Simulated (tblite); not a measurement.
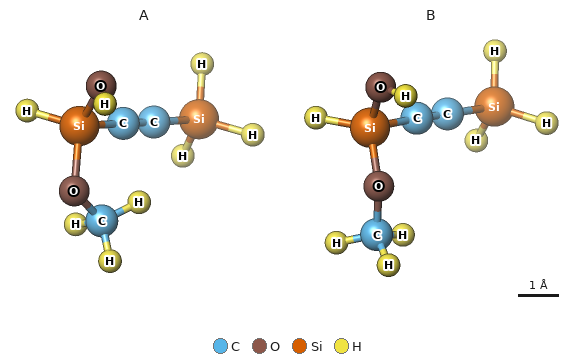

Two geometries of C$_{3}$H$_{8}$O$_{2}$Si$_{2}$, drawn at one scale. One is the start of a relaxation, the other its converged end. A ball-and-stick model, seen from a free direction.

Theory: GFN2-xTB geometry optimisation, gas phase (tblite). 

Q: Which one is relaxed?

A: Structure B is the relaxed one. After 106 geometry steps the energy has fallen by 0.788 eV. The atom that moves furthest after the best rigid fit is an H atom (1.14 Å). By element the largest moves are H 1.14 Å, C 0.52 Å, O 0.46 Å, Si 0.39 Å. Near-neighbour distances that change, for instance: O–Si 1.736 → 1.631 Å, O–Si 1.706 → 1.619 Å, C–Si 1.811 → 1.861 Å, C–H 1.133 → 1.093 Å. Among the angles between lasting bonds that change: C–O–Si 106.1° → 127.6°, O–Si–H 106.5° → 113.6°, Si–O–H 113.7° → 120.2°. Groups turn about O–Si by about 45°, O–Si by about 40°.

Timing: the GFN2-xTB geometry optimisation behind this (15 atoms in its input) took 1.2 s on one thread of Arm Neoverse N1, with a peak memory of 0.18 GiB. The host was shared with other jobs, which can slow a run.
